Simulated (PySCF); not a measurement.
The calculation's input:

```
{"job": {"kind": "uv", "xc": "PBE0", "basis": "def2-SVPD", "ip": false, "nstates": 10}, "charge": 0, "multiplicity": 1}
In     0.866748     0.927056     0.661104
C      0.608395     0.556238     2.798715
H     -0.446707     0.642321     3.101595
H      1.185229     1.288024     3.385948
H      0.970882    -0.446390     3.075833
C      2.802998     0.492535    -0.252661
H      2.763836     0.548659    -1.351206
H      3.157383    -0.510917     0.032710
H      3.558065     1.215891     0.093407
C     -0.635941     2.145223    -0.394328
C     -1.375404     1.215085    -1.353148
C     -1.700291    -0.131340    -0.715318
N     -0.500380    -0.868171    -0.290054
C     -0.822033    -1.888487     0.697420
C      0.199362    -1.458748    -1.423310
H     -1.338248     2.565354     0.345453
H     -0.192621     2.995994    -0.933555
H     -0.776897     1.050802    -2.266470
H     -2.329591     1.646006    -1.709812
H     -2.308646     0.044526     0.187117
H     -2.307679    -0.765083    -1.393190
H      0.096909    -2.398004     1.021016
H     -1.516246    -2.649142     0.288743
H     -1.283518    -1.425153     1.580214
H      0.465966    -0.684939    -2.154482
H     -0.425131    -2.221933    -1.928539
H      1.130960    -1.931038    -1.082795
```

Run with:

```sh
OMP_NUM_THREADS=2 python probes_run.py task.json out
```

Geometry: PBE0-D3(BJ)/def2-SVP; core potentials replace the inner electrons of In.

All numbers below come from PBE0/def2-SVPD, SCF density, gas phase, scalar-relativistic core potentials on the heavy atoms (PySCF).

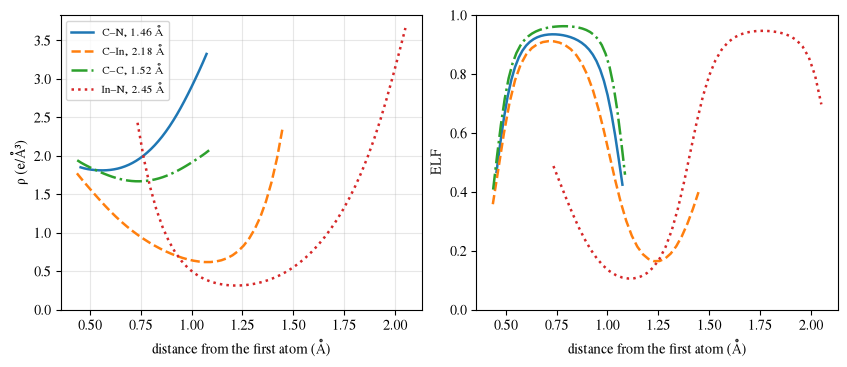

C₇H₁₈InN (InMe2(dmp)). Electron density and ELF along straight lines between neighbouring atoms. The curves leave out the atomic cores.

Compare the contacts.

Answer. C–N (1.46 Å): ρ at the midpoint is about 1.9 e/Å³; the ELF peaks at about 0.95 between the atoms; localised, covalent bonding.
C–In (2.18 Å): the density is about 0.62 e/Å³ at the midpoint; the ELF peaks at about 0.90 in the valence shell of C, 0.7 Å from its nucleus, and drops to about 0.15 between the two atoms.
C–C (1.52 Å): ρ at the midpoint is about 1.7 e/Å³; the ELF peaks at about 0.95 between the atoms; a shared electron pair.
In–N (2.45 Å): ρ is about 0.31 e/Å³ halfway; the ELF peaks at about 0.95 in the valence shell of N, 0.7 Å from its nucleus, and drops to about 0.10 between the two atoms.

Cost: the TDDFT PBE0/def2-SVPD run behind this (27 atoms in its input) took 62 s of wall time on 2 threads of Intel Xeon 6975P-C, with a peak memory of 2.2 GiB. The host was shared, so the time is rough.
